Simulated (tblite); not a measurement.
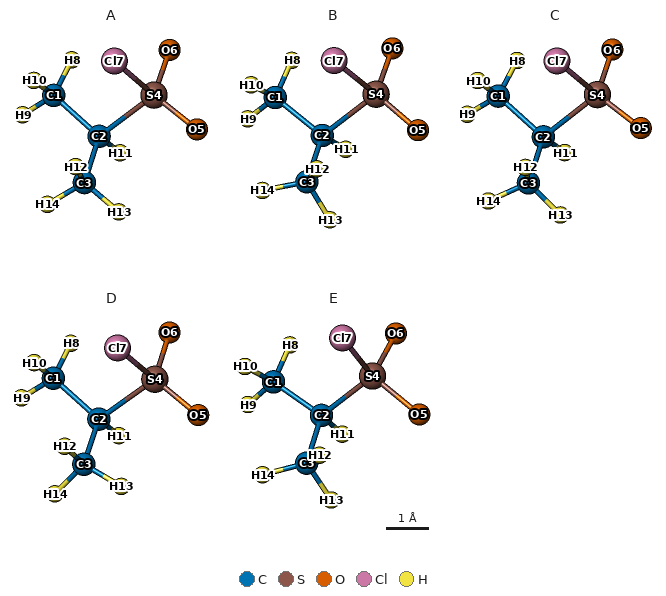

5 geometries from one relaxation of C3H7ClO2S, in shuffled order. The picture is a ball-and-stick view, seen at a tilt.

These are results of GFN2-xTB geometry optimisation, gas phase (tblite 0.8.0), not measurements. 

Q: Put them in the order of the run, from the start to the converged end.

A: E, B, C, A, D. They are steps 0, 15, 39, 44, 85, at +18.6 kcal/mol, +2.25 kcal/mol, +1.12 kcal/mol, +0.62 kcal/mol relative to the last. The energy falls by 18.6 kcal/mol in 85 geometry steps. The atom that moves furthest after the best rigid fit is H12 (0.83 Å). By element the largest moves are H 0.83 Å, Cl 0.31 Å, S 0.20 Å, O 0.15 Å, C 0.13 Å. Near-neighbour distances that change, for instance: S4–O5 1.525 → 1.428 Å, C2–S4 1.771 → 1.821 Å, S4–O6 1.470 → 1.428 Å, C1–H9 1.130 → 1.088 Å. Among the angles between lasting bonds that change: C2–S4–Cl7 113.2° → 102.4°, O5–S4–O6 108.6° → 118.4°, C1–C2–S4 113.9° → 106.6°. Groups turn about C2–C3 by about 50°.

Time and hardware: the GFN2-xTB geometry optimisation behind this (14 atoms in its input) took 0.57 s on one thread of Arm Neoverse V1, with a peak memory of 0.18 GiB. The host was shared with other jobs.
